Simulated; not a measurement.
# Ca3Ti: a trial structure relaxed, part 2 of 3

Aim: relax Ca3Ti from this start, Cu3Au (L1_2) type (Pm-3m, No. 221), and see where it ends.

DFT r2SCAN, scalar-relativistic, plane waves, PAW.

## 3. Rough relaxation on the coarse mesh

Changes to input.yaml since step 2:

```diff
@@ -23 +23,6 @@
   eigenvalues: true
+relax:
+  adjacent_minimum: "off"
+  f_tol: 0.04
+  max_steps: 70
+  cell: { stress_tol: 0.4 }
```

The run is started by

```console
> dft run input.yaml --threads 1 --pin off --max-ram 2560MiB --backend cpu --events-out ev --progress --plain --runs-dir out
```

What it wrote:

```text
Warning: RAYON_NUM_THREADS=1 ignored (pool sized by the plan → 1); use --threads N
Engine: dft, x86_64-unknown-linux-gnu
[... 4 set-up lines as earlier in the session ...]
  parameter k0 = 0.174
  parameter k1 = 0.065
  parameter a1 = 4.9479
  exchange = r2scan_x(k0 = k0, k1 = k1, a1 = a1)
  correlation = r2scan_c
Crystal: 4 atoms, lattice volume = 96.927 Å³
Basis set: ecut = 500 eV, 2517 PW (Γ), exchange–correlation on 144×144×144 points (64 copies of the dense FFT grid, shifted against one another)
Bands: 26, of which v1, the nominal top of the filled ones, is band 21 counted from 1 (20 counted from 0)
[... 1 set-up line as earlier in the session ...]
Space group: Pm-3m (ITA 221), of the structure as read, at distance tolerance 4.6e-5 Å
k-points: 10 of 64
Non-local potential: Ca, projectors of the file, l = 0: 3, l = 1: 2, l = 2: 2
Non-local potential: Ti, projectors of the file, l = 0: 3, l = 1: 2, l = 2: 3, l = 3: 1
PAW form: soft (Blöchl's): semilocal exchange-correlation on the pseudo side does not see the compensation charge
PAW frozen core: Ca, regenerated for the run's functional (the file was generated under x = pbe(κ = 0.804, μ = 0.2195149727645171), c = pbe(β = 0.06672455060314922))
PAW frozen core: Ti, regenerated for the run's functional (the file was generated under x = pbe(κ = 0.804, μ = 0.2195149727645171), c = pbe(β = 0.06672455060314922))
PAW one-centre angular grid: Ca, 302 points (default); XC on 160 Gauss nodes
PAW one-centre angular grid: Ti, 590 points (default); XC on 160 Gauss nodes
Initial density: superposition of atomic densities (neutral atoms: chi_scale 0, normalization atom), corrected by the library's trained network
Initial wavefunctions: pseudopotential atomic-orbital guess
Functional: x = r2scan, c = r2scan; τ floored in thin density (d = 2e-4 eV/Å³)
SCF iter   1: F=-7965.662216 eV  HF=-7965.516118 eV  |F-HF|=1.46e-1  |Δ(HF+E_count)|=         —  Δρ=7.83e-3  dr2=6.67e-2  dr2_τ=2.56e-2  ethr=1.77e-3  ⟨swp⟩=5.7  Hψ=1270  notcnv=0
preconditioner: auto → Kerker (q_TF=auto, 2.373 Å⁻¹)  [metal: Δε(μ)=0.111 eV  Ē_g=2.150 eV  σ=0.100 eV  W_gap=0.47  n_scr=26 (ndim 8)  ℏωp=11.9 eV  f_vac=0.000  D(μ)=6.34/eV (n_scr^D=80)]
SCF iter   2: F=-7965.660374 eV  HF=-7965.731557 eV  |F-HF|=7.12e-2  |Δ(HF+E_count)|=   2.15e-1  Δρ=6.89e-3  dr2=8.08e-2  dr2_τ=5.00e-3  ethr=1.59e-4  ⟨swp⟩=2.1  Hψ=613  notcnv=0  defer=1
SCF iter   3: F=-7965.725609 eV  HF=-7965.726002 eV  |F-HF|=3.93e-4  |Δ(HF+E_count)|=   5.55e-3  Δρ=2.04e-3  dr2=2.57e-3  dr2_τ=1.34e-4  ethr=1.59e-4  ⟨swp⟩=2.0  Hψ=380  notcnv=0  defer=1
SCF iter   4: F=-7965.726462 eV  HF=-7965.726389 eV  |F-HF|=7.26e-5  |Δ(HF+E_count)|=   3.88e-4  Δρ=4.25e-4  dr2=1.92e-4  dr2_τ=2.10e-5  ethr=6.12e-6  ⟨swp⟩=2.1  Hψ=445  notcnv=0  defer=1
SCF iter   5: F=-7965.726485 eV  HF=-7965.726515 eV  |F-HF|=3.00e-5  |Δ(HF+E_count)|=   1.25e-4  Δρ=1.95e-4  dr2=5.69e-5  dr2_τ=1.53e-6  ethr=4.57e-7  ⟨swp⟩=2.1  Hψ=493  notcnv=0  defer=1
SCF iter   6: F=-7965.726513 eV  HF=-7965.726514 eV  |F-HF|=6.09e-7  |Δ(HF+E_count)|=   8.60e-7  Δρ=3.70e-5  dr2=1.84e-6  dr2_τ=1.58e-7  ethr=1.36e-7  ⟨swp⟩=1.9  Hψ=292  notcnv=0  defer=1
SCF iter   7: F=-7965.726514 eV  HF=-7965.726514 eV  |F-HF|=1.08e-7  |Δ(HF+E_count)|=   4.96e-7  Δρ=1.27e-5  dr2=1.91e-7  dr2_τ=7.81e-9  ethr=4.39e-9  ⟨swp⟩=2.0  Hψ=303  notcnv=0  defer=1
SCF iter   8: F=-7965.726514 eV  HF=-7965.726514 eV  |F-HF|=4.51e-8  |Δ(HF+E_count)|=   1.42e-8  Δρ=5.53e-6  dr2=5.87e-8  dr2_τ=1.29e-9  ethr=2.38e-10  ⟨swp⟩=5.0  Hψ=883  notcnv=0
SCF 1 converged in 8 iterations: F = -7965.726514 eV  dr2 = 5.87e-8
relax step   1: F+E_penalty+E_count = -7965.72651430 eV  Δ(F+E_penalty+E_count) = +0.000e0 eV  max|allowed force component| = 3.609e-29 eV/Å  Δτ_max = 0.0000 Å  P = +13.693 GPa  Ω = 96.927 Å³  (8 SCF iters, dr2 threshold 1.00e-7 eV, accepted)
Crystal: 4 atoms, lattice volume = 111.804 Å³
Basis set: ecut = 500 eV, 2897 PW (Γ), exchange–correlation on 144×144×144 points (64 copies of the dense FFT grid, shifted against one another)
Initial density: handed on by an earlier stage of this run
Initial wavefunctions: those handed on with the density
iter 1 solved again at ethr=1.19e-3 eV; its pass at ethr=3.10e-3 eV (dr2=4.98e-1 eV) is discarded
SCF iter   1: F=-7966.151894 eV  HF=-7965.708218 eV  |F-HF|=4.44e-1  |Δ(HF+E_count)|=         —  Δρ=1.53e-2  dr2=5.10e-1  dr2_τ=5.77e-1  ethr=1.19e-3  ⟨swp⟩=1.0  Hψ=1543  notcnv=0
preconditioner: auto → Kerker (q_TF=auto, 2.318 Å⁻¹)  [metal: Δε(μ)=0.026 eV  Ē_g=1.899 eV  σ=0.100 eV  W_gap=0.14  n_scr=26 (ndim 8)  ℏωp=11.1 eV  f_vac=0.000  D(μ)=10.88/eV (n_scr^D=146)]
SCF iter   2: F=-7965.687178 eV  HF=-7966.702422 eV  |F-HF|=1.02e0  |Δ(HF+E_count)|=   9.94e-1  Δρ=2.35e-2  dr2=1.11e0  dr2_τ=5.45e-2  ethr=1.19e-3  ⟨swp⟩=2.9  Hψ=563  notcnv=0  recentre
SCF iter   3: F=-7966.620616 eV  HF=-7966.621243 eV  |F-HF|=6.27e-4  |Δ(HF+E_count)|=   8.12e-2  Δρ=2.38e-3  dr2=5.19e-3  dr2_τ=4.31e-4  ethr=1.19e-3  ⟨swp⟩=2.6  Hψ=417  notcnv=0
SCF iter   4: F=-7966.621854 eV  HF=-7966.622190 eV  |F-HF|=3.36e-4  |Δ(HF+E_count)|=   9.48e-4  Δρ=9.28e-4  dr2=1.61e-3  dr2_τ=1.05e-4  ethr=1.24e-5  ⟨swp⟩=2.0  Hψ=558  notcnv=0
SCF iter   5: F=-7966.622670 eV  HF=-7966.622673 eV  |F-HF|=3.45e-6  |Δ(HF+E_count)|=   4.82e-4  Δρ=4.55e-4  dr2=2.35e-4  dr2_τ=2.23e-5  ethr=3.83e-6  ⟨swp⟩=2.1  Hψ=360  notcnv=0
SCF iter   6: F=-7966.622698 eV  HF=-7966.622791 eV  |F-HF|=9.32e-5  |Δ(HF+E_count)|=   1.18e-4  Δρ=3.21e-4  dr2=1.18e-4  dr2_τ=7.76e-6  ethr=5.60e-7  ⟨swp⟩=3.0  Hψ=472  notcnv=0
SCF iter   7: F=-7966.622779 eV  HF=-7966.622788 eV  |F-HF|=9.30e-6  |Δ(HF+E_count)|=   2.79e-6  Δρ=1.24e-4  dr2=1.79e-5  dr2_τ=1.56e-6  ethr=2.81e-7  ⟨swp⟩=2.0  Hψ=291  notcnv=0
SCF iter   8: F=-7966.622781 eV  HF=-7966.622786 eV  |F-HF|=4.98e-6  |Δ(HF+E_count)|=   2.02e-6  Δρ=8.15e-5  dr2=6.74e-6  dr2_τ=5.09e-7  ethr=4.27e-8  ⟨swp⟩=2.0  Hψ=295  notcnv=0
SCF iter   9: F=-7966.622785 eV  HF=-7966.622785 eV  |F-HF|=7.67e-7  |Δ(HF+E_count)|=   7.65e-7  Δρ=2.33e-5  dr2=1.12e-6  dr2_τ=5.32e-8  ethr=1.61e-8  ⟨swp⟩=2.0  Hψ=294  notcnv=0
SCF iter  10: F=-7966.622785 eV  HF=-7966.622785 eV  |F-HF|=7.94e-10  |Δ(HF+E_count)|=   1.17e-7  Δρ=1.41e-6  dr2=2.08e-9  dr2_τ=1.42e-10  ethr=9.52e-10  ⟨swp⟩=4.9  Hψ=954  notcnv=0
SCF 2 converged in 10 iterations: F = -7966.622785 eV  dr2 = 2.08e-9
relax step   2: F+E_penalty+E_count = -7966.62278520 eV  Δ(F+E_penalty+E_count) = -8.963e-1 eV  max|allowed force component| = 7.297e-30 eV/Å  Δτ_max = 0.0000 Å  P = +6.381 GPa  Ω = 111.804 Å³  energy of the carried Pulay correction = -3.154e-3 eV  (10 SCF iters, dr2 threshold 4.00e-7 eV, accepted)
Crystal: 4 atoms, lattice volume = 128.132 Å³
Basis set: ecut = 500 eV, 3239 PW (Γ), exchange–correlation on 144×144×144 points (64 copies of the dense FFT grid, shifted against one another)
iter 1 solved again at ethr=1.85e-3 eV; its pass at ethr=3.10e-3 eV (dr2=7.79e-1 eV) is discarded
SCF iter   1: F=-7966.288288 eV  HF=-7966.198115 eV  |F-HF|=9.02e-2  |Δ(HF+E_count)|=         —  Δρ=1.72e-2  dr2=8.00e-1  dr2_τ=5.06e-1  ethr=1.85e-3  ⟨swp⟩=1.0  Hψ=1581  notcnv=0
preconditioner: auto → Kerker (q_TF=auto, 2.265 Å⁻¹)  [metal: Δε(μ)=0.049 eV  Ē_g=1.785 eV  σ=0.100 eV  W_gap=0.27  n_scr=26 (ndim 8)  ℏωp=10.4 eV  f_vac=0.000  D(μ)=15.35/eV (n_scr^D=202)]
SCF iter   2: F=-7965.071047 eV  HF=-7967.166862 eV  |F-HF|=2.10e0  |Δ(HF+E_count)|=   9.69e-1  Δρ=3.08e-2  dr2=2.29e0  dr2_τ=9.96e-2  ethr=1.85e-3  ⟨swp⟩=3.2  Hψ=550  notcnv=0  recentre
SCF iter   3: F=-7967.005228 eV  HF=-7967.011253 eV  |F-HF|=6.02e-3  |Δ(HF+E_count)|=   1.56e-1  Δρ=3.04e-3  dr2=1.26e-2  dr2_τ=5.24e-4  ethr=1.85e-3  ⟨swp⟩=2.9  Hψ=423  notcnv=0
SCF iter   4: F=-7967.005031 eV  HF=-7967.011450 eV  |F-HF|=6.42e-3  |Δ(HF+E_count)|=   1.97e-4  Δρ=1.50e-3  dr2=8.42e-3  dr2_τ=2.00e-4  ethr=3.01e-5  ⟨swp⟩=2.0  Hψ=518  notcnv=0
SCF iter   5: F=-7967.010703 eV  HF=-7967.011482 eV  |F-HF|=7.79e-4  |Δ(HF+E_count)|=   3.18e-5  Δρ=6.63e-4  dr2=1.20e-3  dr2_τ=3.28e-5  ethr=2.01e-5  ⟨swp⟩=1.8  Hψ=316  notcnv=0
SCF iter   6: F=-7967.011393 eV  HF=-7967.011625 eV  |F-HF|=2.32e-4  |Δ(HF+E_count)|=   1.43e-4  Δρ=4.28e-4  dr2=2.81e-4  dr2_τ=1.41e-5  ethr=2.86e-6  ⟨swp⟩=2.2  Hψ=364  notcnv=0
SCF iter   7: F=-7967.011585 eV  HF=-7967.011630 eV  |F-HF|=4.44e-5  |Δ(HF+E_count)|=   4.83e-6  Δρ=2.29e-4  dr2=6.30e-5  dr2_τ=4.51e-6  ethr=6.69e-7  ⟨swp⟩=1.6  Hψ=272  notcnv=0
SCF iter   8: F=-7967.011608 eV  HF=-7967.011621 eV  |F-HF|=1.23e-5  |Δ(HF+E_count)|=   9.13e-6  Δρ=1.02e-4  dr2=1.50e-5  dr2_τ=7.36e-7  ethr=1.50e-7  ⟨swp⟩=2.1  Hψ=298  notcnv=0
SCF iter   9: F=-7967.011618 eV  HF=-7967.011619 eV  |F-HF|=3.90e-7  |Δ(HF+E_count)|=   2.04e-6  Δρ=2.21e-5  dr2=6.65e-7  dr2_τ=4.70e-8  ethr=3.57e-8  ⟨swp⟩=2.0  Hψ=294  notcnv=0
SCF iter  10: F=-7967.011618 eV  HF=-7967.011618 eV  |F-HF|=3.84e-8  |Δ(HF+E_count)|=   1.46e-7  Δρ=3.93e-6  dr2=4.98e-8  dr2_τ=1.49e-9  ethr=9.52e-10  ⟨swp⟩=5.8  Hψ=1134  notcnv=0
SCF 3 converged in 10 iterations: F = -7967.011618 eV  dr2 = 4.98e-8
relax step   3: F+E_penalty+E_count = -7967.01161836 eV  Δ(F+E_penalty+E_count) = -3.888e-1 eV  max|allowed force component| = 1.767e-29 eV/Å  Δτ_max = 0.0000 Å  P = +1.684 GPa  Ω = 128.132 Å³  energy of the carried Pulay correction = -6.140e-3 eV  (10 SCF iters, dr2 threshold 4.00e-7 eV, accepted)
Crystal: 4 atoms, lattice volume = 135.201 Å³
Basis set: ecut = 500 eV, 3407 PW (Γ), exchange–correlation on 144×144×144 points (64 copies of the dense FFT grid, shifted against one another)
iter 1 solved again at ethr=2.34e-4 eV; its pass at ethr=3.10e-3 eV (dr2=9.82e-2 eV) is discarded
SCF iter   1: F=-7966.960071 eV  HF=-7966.905870 eV  |F-HF|=5.42e-2  |Δ(HF+E_count)|=         —  Δρ=5.96e-3  dr2=1.01e-1  dr2_τ=7.47e-2  ethr=2.34e-4  ⟨swp⟩=1.0  Hψ=1548  notcnv=0
preconditioner: auto → Kerker (q_TF=auto, 2.245 Å⁻¹)  [metal: Δε(μ)=0.052 eV  Ē_g=1.780 eV  σ=0.100 eV  W_gap=0.28  n_scr=26 (ndim 8)  ℏωp=10.1 eV  f_vac=0.000  D(μ)=14.84/eV (n_scr^D=202)]
SCF iter   2: F=-7966.799036 eV  HF=-7967.069167 eV  |F-HF|=2.70e-1  |Δ(HF+E_count)|=   1.63e-1  Δρ=1.08e-2  dr2=2.94e-1  dr2_τ=1.28e-2  ethr=2.34e-4  ⟨swp⟩=2.9  Hψ=548  notcnv=0  recentre
SCF iter   3: F=-7967.049136 eV  HF=-7967.051635 eV  |F-HF|=2.50e-3  |Δ(HF+E_count)|=   1.75e-2  Δρ=8.21e-4  dr2=3.21e-3  dr2_τ=3.53e-5  ethr=2.34e-4  ⟨swp⟩=2.4  Hψ=374  notcnv=0
SCF iter   4: F=-7967.051420 eV  HF=-7967.051333 eV  |F-HF|=8.68e-5  |Δ(HF+E_count)|=   3.02e-4  Δρ=4.12e-4  dr2=1.43e-4  dr2_τ=6.84e-5  ethr=7.64e-6  ⟨swp⟩=2.9  Hψ=550  notcnv=0
SCF iter   5: F=-7967.050659 eV  HF=-7967.051505 eV  |F-HF|=8.46e-4  |Δ(HF+E_count)|=   1.72e-4  Δρ=5.59e-4  dr2=1.03e-3  dr2_τ=2.82e-5  ethr=3.41e-7  ⟨swp⟩=2.3  Hψ=446  notcnv=0
SCF iter   6: F=-7967.051390 eV  HF=-7967.051443 eV  |F-HF|=5.22e-5  |Δ(HF+E_count)|=   6.25e-5  Δρ=1.63e-4  dr2=7.79e-5  dr2_τ=2.75e-6  ethr=3.41e-7  ⟨swp⟩=2.5  Hψ=393  notcnv=0
SCF iter   7: F=-7967.051370 eV  HF=-7967.051442 eV  |F-HF|=7.22e-5  |Δ(HF+E_count)|=   4.69e-7  Δρ=1.53e-4  dr2=8.44e-5  dr2_τ=1.75e-6  ethr=1.85e-7  ⟨swp⟩=1.5  Hψ=269  notcnv=0
SCF iter   8: F=-7967.051437 eV  HF=-7967.051438 eV  |F-HF|=9.28e-7  |Δ(HF+E_count)|=   4.26e-6  Δρ=1.92e-5  dr2=1.38e-6  dr2_τ=3.51e-8  ethr=1.85e-7  ⟨swp⟩=1.8  Hψ=282  notcnv=0
SCF iter   9: F=-7967.051437 eV  HF=-7967.051438 eV  |F-HF|=7.68e-7  |Δ(HF+E_count)|=   2.50e-8  Δρ=1.61e-5  dr2=9.47e-7  dr2_τ=1.93e-8  ethr=9.52e-10  ⟨swp⟩=6.2  Hψ=1148  notcnv=0
SCF iter  10: F=-7967.051438 eV  HF=-7967.051438 eV  |F-HF|=1.60e-9  |Δ(HF+E_count)|=   5.24e-8  Δρ=1.42e-6  dr2=3.81e-9  dr2_τ=2.96e-10  ethr=9.52e-10  ⟨swp⟩=3.0  Hψ=831  notcnv=0
SCF 4 converged in 10 iterations: F = -7967.051438 eV  dr2 = 3.81e-9
relax step   4: F+E_penalty+E_count = -7967.05143773 eV  Δ(F+E_penalty+E_count) = -3.982e-2 eV  max|allowed force component| = 4.589e-29 eV/Å  Δτ_max = 0.0000 Å  P = +0.220 GPa  Ω = 135.201 Å³  energy of the carried Pulay correction = -7.305e-3 eV  (10 SCF iters, dr2 threshold 4.00e-7 eV, accepted)
Basis set: ecut = 500 eV, 3407 PW (Γ), exchange–correlation on 160×160×160 points (64 copies of the dense FFT grid, shifted against one another)
Initial wavefunctions: pseudopotential atomic-orbital guess (no wavefunctions were taken with the density)
iter 1 solved again at ethr=1.80e-6 eV; its pass at ethr=3.10e-3 eV (dr2=7.57e-4 eV) is discarded
SCF iter   1: F=-7967.061538 eV  HF=-7967.061025 eV  |F-HF|=5.12e-4  |Δ(HF+E_count)|=         —  Δρ=6.60e-4  dr2=1.12e-4  dr2_τ=3.10e-4  ethr=1.80e-6  ⟨swp⟩=2.8  Hψ=1905  notcnv=0
preconditioner: auto → Kerker (q_TF=auto, 2.245 Å⁻¹)  [metal: Δε(μ)=0.050 eV  Ē_g=1.806 eV  σ=0.100 eV  W_gap=0.27  n_scr=26 (ndim 8)  ℏωp=10.1 eV  f_vac=0.000  D(μ)=13.90/eV (n_scr^D=178)]
SCF iter   2: F=-7967.061511 eV  HF=-7967.061481 eV  |F-HF|=3.05e-5  |Δ(HF+E_count)|=   4.56e-4  Δρ=3.85e-4  dr2=9.93e-5  dr2_τ=2.69e-5  ethr=2.67e-7  ⟨swp⟩=2.0  Hψ=358  notcnv=0
SCF iter   3: F=-7967.061287 eV  HF=-7967.061580 eV  |F-HF|=2.93e-4  |Δ(HF+E_count)|=   9.98e-5  Δρ=4.14e-4  dr2=3.63e-4  dr2_τ=2.43e-5  ethr=2.36e-7  ⟨swp⟩=2.0  Hψ=487  notcnv=0  recentre
SCF iter   4: F=-7967.061595 eV  HF=-7967.061585 eV  |F-HF|=1.01e-5  |Δ(HF+E_count)|=   4.79e-6  Δρ=1.11e-4  dr2=3.17e-6  dr2_τ=2.81e-6  ethr=2.36e-7  ⟨swp⟩=1.9  Hψ=339  notcnv=0
SCF iter   5: F=-7967.061594 eV  HF=-7967.061594 eV  |F-HF|=1.01e-7  |Δ(HF+E_count)|=   9.36e-6  Δρ=9.76e-6  dr2=2.88e-7  dr2_τ=1.04e-8  ethr=7.55e-9  ⟨swp⟩=2.0  Hψ=478  notcnv=0
SCF iter   6: F=-7967.061594 eV  HF=-7967.061595 eV  |F-HF|=3.85e-8  |Δ(HF+E_count)|=   3.14e-8  Δρ=4.82e-6  dr2=6.15e-8  dr2_τ=1.80e-9  ethr=6.86e-10  ⟨swp⟩=2.0  Hψ=307  notcnv=0
SCF iter   7: F=-7967.061595 eV  HF=-7967.061595 eV  |F-HF|=8.33e-9  |Δ(HF+E_count)|=   3.74e-9  Δρ=1.91e-6  dr2=1.04e-8  dr2_τ=2.41e-10  ethr=1.47e-10  ⟨swp⟩=2.0  Hψ=273  notcnv=0
SCF iter   8: F=-7967.061595 eV  HF=-7967.061595 eV  |F-HF|=5.59e-10  |Δ(HF+E_count)|=  4.42e-10  Δρ=4.51e-7  dr2=7.60e-10  dr2_τ=8.44e-12  ethr=6.10e-12  ⟨swp⟩=4.0  Hψ=785  notcnv=0
SCF 5 converged in 8 iterations: F = -7967.061595 eV  dr2 = 7.60e-10
relax step   5: F+E_penalty+E_count = -7967.06159452 eV  Δ(F+E_penalty+E_count) = -1.016e-2 eV  max|allowed force component| = 2.932e-29 eV/Å  Δτ_max = 0.0000 Å  P = +0.230 GPa  Ω = 135.201 Å³  stress off target by 2.30e-1 GPa  SCF on the basis re-selected at this cell (its energy is not comparable with the rows above)  (8 SCF iters)
basis re-selected at this cell: Δ(F+E_penalty+E_count) = -1.016e-2 eV, ΔP = +0.010 GPa vs the last step (what re-selecting the basis moved, of the pressure what is left beyond the Pulay correction that the steps carried, after the strain that the cell walked since its last selection, with what the two solves' SCF thresholds leave and, on support functions, any second-order correction that the steps lacked; it is no measure of the basis error at this ecutwfc). The dense FFT grid was sized anew with the basis: this SCF ran on 40×40×40 points, the steps before it on 36×36×36, so part of this shift can come from that change (see relax.cell in the input reference). This SCF's stress stands 2.30e-1 GPa from its target on what of the cell is left free (relax.cell.stress_tol is 4.00e-1 GPa) and its largest allowed force component is 2.93e-29 eV/Å (relax.f_tol is 4.00e-2 eV/Å): within both
SCF converged after 8 iterations
Free energy (F): -7967.061595 eV
Harris-Foulkes:  -7967.061595 eV  (|F-HF|=5.59e-10)
Internal energy: -7966.992257 eV  (E = F + TS)
E sigma→0 (E₀):  -7967.026926 eV
Entropy (-TS):   -0.069338 eV (-17.334 meV/atom)
Fermi energy:    6.316350 eV
--- Per-component energies (eV) ---
  E_band       = -754.768937
  E_kinetic    = 1096.754065
  E_local      = -3519.027972  (includes V_loc(G=0)·N_el)
  E_nonlocal   = 200.288640
  E_hartree    = 1245.985784
  E_xc         = -495.803479
  E_vxc        = -704.171339  (∫ρ·V_xc dr)
  E_paw        = -3648.435105  (= ΣΔE_a)
  E_vpaw       = -364.401030  (= ΣTr[D̂ρ^β])
  E_aug_tail   = 0.000079  (compensation charges beyond the density's cutoff)
  E_vtau       = 43.817657  (kinetic-family band-sum trace: ∫τ·v_τ [+ j·A + Jᵃ·Aᵃ] dr)
  E_ewald      = -2845.838814
  E_core_change = -0.915453  (= ΣΔE_core)
  E_smearing   = -0.069338  (= −TS)
  E_closure    = 0.000000  (closes the sum)
  Σ components = -7967.061595   (vs F -7967.061595, Δ=0.00e0)
--- Forces (eV/Å), atoms counted from 1 ---
  atom   1  Ca    -0.00000000     0.00000000     0.00000000
  atom   2  Ca     0.00000000    -0.00000000    -0.00000000
  atom   3  Ca     0.00000000     0.00000000     0.00000000
  atom   4  Ti    -0.00000000    -0.00000000     0.00000000
  max |Σ_I F_I| component: 5.10e-29 eV/Å
--- Stress (GPa, compression-positive) ---
        0.230259      -0.000000      -0.000000
       -0.000000       0.230259       0.000000
       -0.000000       0.000000       0.230259
  P = ⅓ Tr σ = 0.2303 GPa (2.303 kbar)
--- Band table (eV; the first three rows and the last of 10) ---
  k-point 0: bands = ["-53.6840", "-36.7958", "-36.7574", "-36.7574", "-28.8581", "-28.8581", "-28.8581", "-17.0298", "-17.0298", "-17.0298", "-16.8563", "-16.8563", "-16.8563", "-16.8163", "-16.8163", "-16.8163", "1.6696", "5.4838", "5.4838", "5.5143", "6.2519", "6.2519", "6.2519", "7.7379", "7.7379", "7.7379"]
  k-point 1: bands = ["-53.6840", "-36.7909", "-36.7623", "-36.7574", "-28.8582", "-28.8581", "-28.8581", "-17.0150", "-17.0150", "-17.0043", "-16.8628", "-16.8628", "-16.8583", "-16.8476", "-16.8250", "-16.8250", "2.1036", "4.8233", "5.6985", "5.8586", "6.3066", "6.3066", "6.3744", "7.3233", "7.4628", "7.4628"]
  k-point 2: bands = ["-53.6840", "-36.7830", "-36.7702", "-36.7574", "-28.8583", "-28.8581", "-28.8581", "-16.9968", "-16.9968", "-16.9588", "-16.8990", "-16.8749", "-16.8749", "-16.8603", "-16.8316", "-16.8316", "3.1634", "3.4587", "5.9432", "6.3816", "6.3816", "6.4800", "6.5225", "7.0042", "7.2235", "7.2235"]
  k-point 9: bands = ["-53.6840", "-36.7700", "-36.7700", "-36.7700", "-28.8585", "-28.8585", "-28.8585", "-17.1391", "-16.9676", "-16.9676", "-16.9676", "-16.8656", "-16.8656", "-16.7880", "-16.7880", "-16.7880", "4.7412", "5.2258", "5.2258", "5.2258", "6.2680", "6.2680", "6.2680", "6.4221", "7.0100", "7.0100"]
--- Relaxed structure (4 steps of the walk, 4 accepted, 1 SCFs on fresh bases) ---
  F+E_penalty+E_count = -7967.06159452 eV   max|allowed force component| = 2.932e-29 eV/Å   (the final SCF, on the basis selected at the relaxed cell)
  cell:  # Å, volume = 135.2012 Å³
    - [5.132475366516493, -2.5647719409141227e-34, -4.108650548026103e-33]
    - [3.85217335393469e-33, 5.132475366516493, -8.9876730738071e-34]
    - [-3.3382785702712086e-33, -8.9876730738071e-34, 5.132475366516493]
  atoms:
    - { symbol: Ca, position: [-7.424555388500143e-36, 0.49999999999999994, 0.49999999999999994] }
    - { symbol: Ca, position: [0.49999999999999994, 5.0224933511858674e-36, 0.49999999999999994] }
    - { symbol: Ca, position: [0.49999999999999994, 0.49999999999999994, 2.1836927613161884e-37] }
    - { symbol: Ti, position: [-1.2665418015966666e-35, 5.022493351171593e-36, -6.5510782842043005e-37] }
```

Wall time 79 s (1 thread of AMD EPYC (Zen 3), shared host); peak memory 0.68 GiB.

Step by step:

```csv
step,E - E(step 1) (eV/cell),largest force component (eV/Å),pressure (GPa),volume (Å³)
1,0.0000,0.0000,13.69,96.93
2,-0.8963,0.0000,6.38,111.80
3,-1.2851,0.0000,1.68,128.13
4,-1.3249,0.0000,0.22,135.20
5,-1.3351,0.0000,0.23,135.20
```

Step 1 is the start. Step 5 repeats the geometry before it on a plane-wave basis chosen anew for that cell, so its energy need not be comparable with the rows above.

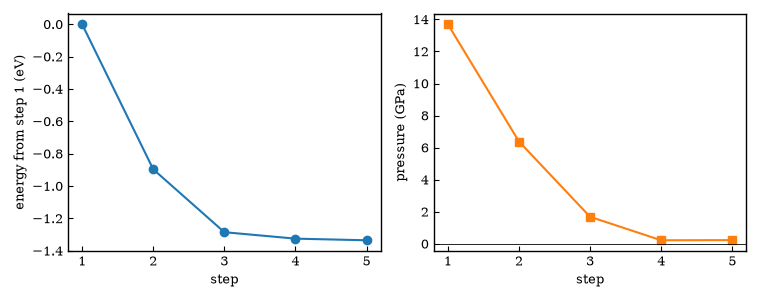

Energy and pressure along the relaxation.

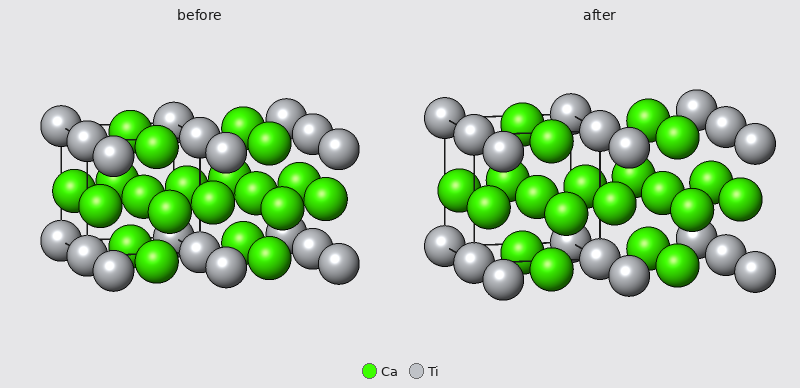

The structure before (left) and after (right) the relaxation, drawn at the same scale.

|  | before | after | change |
| --- | --- | --- | --- |
| a (Å) | 4.594 | 5.132 | +11.7 % |
| b (Å) | 4.594 | 5.132 | +11.7 % |
| c (Å) | 4.594 | 5.132 | +11.7 % |
| volume (Å³/atom) | 24.23 | 33.80 | +39.5 % |
| shortest distance (Å) | 3.248 | 3.629 | +11.7 % |
| space group (0.01 Å) | Pm-3m | Pm-3m | same |

Forces and stress were held to the start's 48 operations: a distortion of lower symmetry was not tested.

(Continued in part 3 of 3.)
